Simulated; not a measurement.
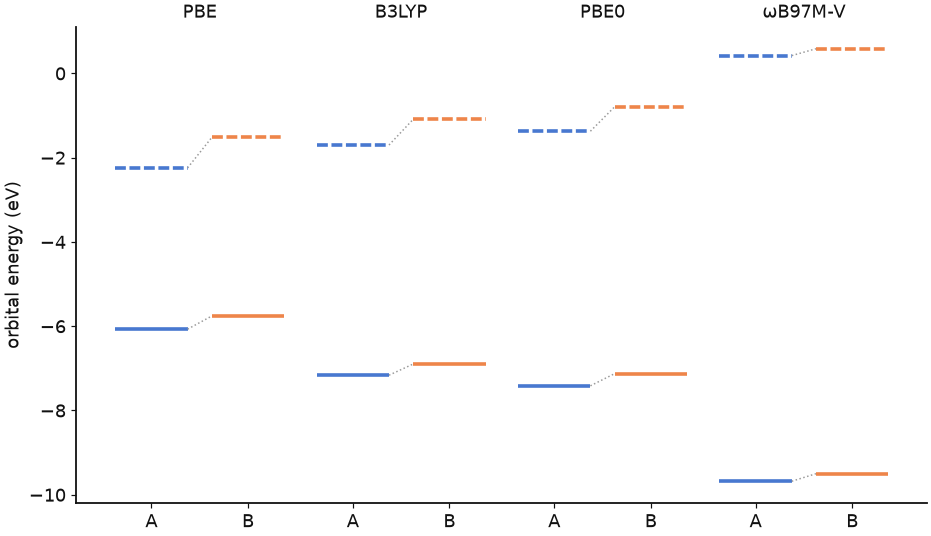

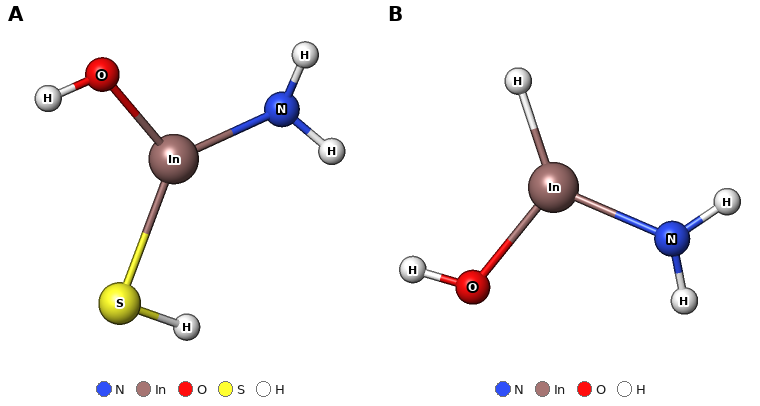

One change: A, InNH₄SO (SMILES [NH2][In]([OH])[SH]), becomes B, InNH₄O (SMILES [NH2][InH][OH]). SH on In is replaced by H. HOMO (solid) and LUMO (dashed) computed in def2-TZVPP at PBE0-D4/def2-TZVP geometries, both minima by their frequencies, gas phase. Empty levels above zero depend strongly on the basis.

Question: What does the change do to HOMO and LUMO?

Answer: PBE: the HOMO rises by 0.31 eV, the LUMO rises by 0.72 eV, and the separation goes from 3.83 to 4.24 eV. B3LYP: the HOMO rises by 0.27 eV, the LUMO rises by 0.61 eV, and the separation goes from 5.46 to 5.81 eV. PBE0: the HOMO rises by 0.29 eV, the LUMO rises by 0.58 eV, and the separation goes from 6.04 to 6.33 eV. ωB97M-V: the HOMO rises by 0.18 eV, the LUMO rises by 0.16 eV, and the separation goes from 10.10 to 10.09 eV.

Question: Do the functionals agree on the effect?

Answer: They agree on the direction for both levels; the HOMO shift lies between 0.18 and 0.31 eV and the LUMO shift between 0.16 and 0.72 eV, while the separations themselves differ by up to 6.3 eV between functionals.

Caveats: core potentials past krypton; spin-orbit coupling is left out, and with In it can shift these values.
